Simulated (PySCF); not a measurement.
**C5H13NSi3: density, localisation and related maps**

```yaml
atoms:
  - { symbol: N, position_ang: [-2.9582, 0.9973, 2.2321] }
  - { symbol: C, position_ang: [-2.9231, 0.4443, 1.2309] }
  - { symbol: C, position_ang: [-2.8535, -0.2463, -0.0238] }
  - { symbol: C, position_ang: [-2.2807, 0.6180, -1.1670] }
  - { symbol: C, position_ang: [-0.9560, -0.1623, -1.0784] }
  - { symbol: Si, position_ang: [0.4930, 0.7977, -0.2879] }
  - { symbol: Si, position_ang: [2.1820, -0.6637, 0.3417] }
  - { symbol: Si, position_ang: [4.2634, 0.2827, 0.6814] }
  - { symbol: C, position_ang: [-1.6266, -1.1763, -0.1353] }
  - { symbol: H, position_ang: [-3.8220, -0.7124, -0.2228] }
  - { symbol: H, position_ang: [-2.2240, 1.6850, -0.9547] }
  - { symbol: H, position_ang: [-2.8176, 0.4749, -2.1039] }
  - { symbol: H, position_ang: [-0.6510, -0.6011, -2.0304] }
  - { symbol: H, position_ang: [0.8970, 1.7916, -1.2952] }
  - { symbol: H, position_ang: [-0.0759, 1.5563, 0.8319] }
  - { symbol: H, position_ang: [1.7682, -1.3875, 1.5570] }
  - { symbol: H, position_ang: [2.2805, -1.7466, -0.6554] }
  - { symbol: H, position_ang: [4.2769, 1.1501, 1.8608] }
  - { symbol: H, position_ang: [4.6624, 1.1151, -0.4567] }
  - { symbol: H, position_ang: [5.3363, -0.6947, 0.8740] }
  - { symbol: H, position_ang: [-1.8690, -2.1269, -0.6081] }
  - { symbol: H, position_ang: [-1.1127, -1.3758, 0.8046] }
```

Geometry: GFN2-xTB.

Computed with PBE0/pcSseg-1, SCF density, gas phase, non-relativistic (PySCF 2.14.0).

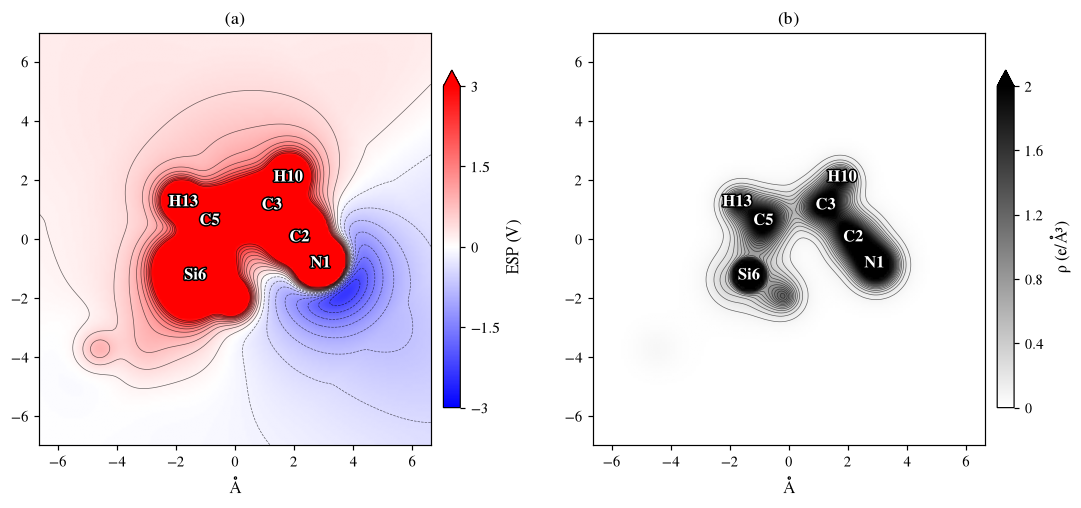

Figure 1. (a) electrostatic potential; (b) total electron density on the plane of atoms C2, C3 and H10.

Question: What does the map show?

Answer:
- Atoms in the plane: N, C, Si and H.
- C–N (1.14 Å): ρ is about 3.6 e/Å³ halfway.
- C–C (1.43 Å): the density is about 1.9 e/Å³ at the midpoint.
- C–Si (1.91 Å): ρ at the midpoint is about 0.9 e/Å³.
- C–H (1.09 Å): ρ is about 2 e/Å³ halfway.
- In this plane, outside the dense part of the molecule, the potential is most negative (−2.4 V) near N1.

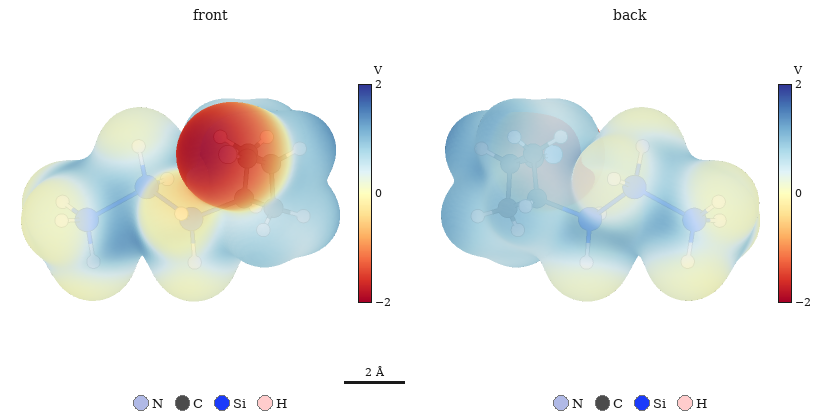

Figure 2. The molecular electrostatic potential painted on the density surface at 0.002 e/bohr³, seen from the front and from behind; red is negative and blue positive.

Question: Where is the surface potential most negative and most positive?

Answer: The most negative region (about −1.9 V, or −44 kcal/mol for a unit charge) lies over N1, the most positive (about +1.3 V, or +30 kcal/mol for a unit charge) over Si6, Si7, Si8 and H10. N1 is a likely acceptor of a hydrogen bond.

Question: What dipole moment does the calculation give?

Answer: Its dipole moment is 4.18 D.

The PBE0/pcSseg-1 NMR shielding run behind this (22 atoms in its input) needed 3.8 min of wall time on one thread of Intel Xeon at 2.5 GHz, with a peak memory of 1.1 GiB. The host was shared with other jobs, which can slow a run.
